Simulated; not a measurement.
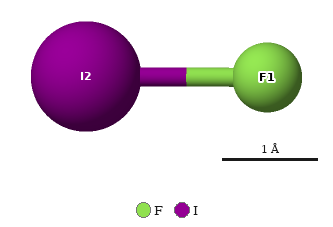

Fig. 1: The structure as given in the input (ball-and-stick view, seen on its broad side; atoms are numbered from 1 in the order of the input). Bond lengths as drawn: F–I 1.91 Å.

# Single-point calculation of IF (charge +1)

- system: IF (iodine monofluoride), charge +1, multiplicity 2
- method: CCSD(T)/def2-TZVP, UHF, core potentials def2-TZVP

The geometry is that of the parent species in another charge or spin state.

## Log
```
Functional definition: HF
  name "HF"
  exchange = exact_x
  correlation = 0
these checks for a lower state are left out or cut short: cluster_reference, increment
1278 factors; integrals over basis functions are off by at most 3.4e-9 eV
mean field evaluation 1: about -10761.5608 eV, gradient 4.5e1 eV
mean field evaluation 2: about -10761.5672 eV, gradient 4.5e1 eV
mean field evaluation 4: about -10768.2111 eV, gradient 2.9e0 eV
mean field evaluation 8: about -10768.3052 eV, gradient 2.6e-1 eV
mean field evaluation 16: about -10768.3078 eV, gradient 2.1e-8 eV
mean field evaluation 32: about -10764.7227 eV, gradient 1.1e-5 eV
mean field evaluation 64: about -10765.8518 eV, gradient 6.7e-3 eV
mean field evaluation 96: about -10765.8214 eV, gradient 1.3e1 eV
mean field evaluation 128: about -10768.2708 eV, gradient 2.6e0 eV
mean field -10768.30776177 eV, -395.7280112240 hartree, gradient 2.1e-8 eV, S^2 0.762003; 10 other end points of the search recorded, 0 dependent functions left out
5 core orbitals not correlated: weight in the atoms' cores, before any rotation towards them, 1.000 or more for the frozen orbitals, at most 0.000 for the correlated occupied ones
reference -10768.30776177 eV, -395.7280112240 hartree; 12, 11 occupied and 64, 65 virtual orbitals, 1278 factors
second order -19.63339556 eV of doubles, -0.00000000 eV of singles
cycle   1  -18.42045670 eV  change     1.2e0 eV  update   1.1e-1
cycle   2  -18.86909066 eV  change   -4.5e-1 eV  update   4.7e-2
cycle   3  -19.00134794 eV  change   -1.3e-1 eV  update   2.6e-2
cycle   4  -18.99269879 eV  change    8.6e-3 eV  update   1.1e-2
cycle   5  -18.98900119 eV  change    3.7e-3 eV  update   7.1e-3
cycle   6  -18.99552747 eV  change   -6.5e-3 eV  update   3.3e-3
cycle   7  -18.99688846 eV  change   -1.4e-3 eV  update   1.5e-3
cycle   8  -18.99621752 eV  change    6.7e-4 eV  update   4.0e-4
cycle   9  -18.99632997 eV  change   -1.1e-4 eV  update   1.8e-4
cycle  10  -18.99634223 eV  change   -1.2e-5 eV  update   4.5e-5
cycle  11  -18.99631148 eV  change    3.1e-5 eV  update   1.8e-5
cycle  12  -18.99633764 eV  change   -2.6e-5 eV  update   6.6e-6
cycle  13  -18.99633229 eV  change    5.3e-6 eV  update   2.5e-6
cycle  14  -18.99633588 eV  change   -3.6e-6 eV  update   1.2e-6
cycle  15  -18.99633537 eV  change    5.1e-7 eV  update   5.0e-7
cycle  16  -18.99633523 eV  change    1.4e-7 eV  update   2.1e-7
cycle  17  -18.99633521 eV  change    2.1e-8 eV  update   1.0e-7
cycle  18  -18.99633533 eV  change   -1.2e-7 eV  update   5.2e-8
cycle  19  -18.99633537 eV  change   -3.6e-8 eV  update   2.9e-8
cycle  20  -18.99633503 eV  change    3.4e-7 eV  update   1.0e-7
cycle  21  -18.99633509 eV  change   -5.6e-8 eV  update   3.0e-8
cycle  22  -18.99633507 eV  change    1.9e-8 eV  update   1.0e-8
cycle  23  -18.99633507 eV  change    3.0e-9 eV  update   5.2e-9
cycle  24  -18.99633507 eV  change   -1.6e-9 eV  update   1.8e-9
perturbative correction -0.49819817 eV, -0.0183084449 hartree
Total energy: -10787.80229501 eV, -396.4444221064 hartree
Checks for a lower state left out: cluster_reference, increment
```

This output came from the following input.

## Input file
```yaml
crystal:
  periodic: [false, false, false]
  atoms:
    - symbol: F
      position_ang: [0.000000, 0.000000, 0.000000]
    - symbol: I
      position_ang: [0.000000, 0.000000, 1.909759]
basis:
  gaussian:
    orbitals: def2-TZVP
correlation:
  method: ccsd_t
magnetization:
  spin_polarized: true
  initial_magnetization: 1
accuracy: high
total_charge: 1
scf:
  omitted_lower_state_checks: [cluster_reference, increment]
```

Launch command:
```bash
dft run input.yaml --threads 1 --pin off --max-ram 3480MiB --events-out events.jsonl --progress --plain --runs-dir runs
```

## Key numbers

- outcome: converged
- total energy: −396.444422 hartree
- SCF energy: −395.728011 hartree
- MP2 energy: −396.449525 hartree
- CCSD energy: −396.426114 hartree
- correlation energy: −0.716411 hartree
- (T) correction: −0.018308 hartree
- basis functions: 81
- T1 diagnostic: 0.020
- ⟨S²⟩: 0.762
- SCF solution under orbital rotations: stable
- hardware: 1 thread of Intel Xeon (Sapphire Rapids), 16 GiB of memory available, shared host
- wall time: 21 s
- peak memory: 0.62 GiB
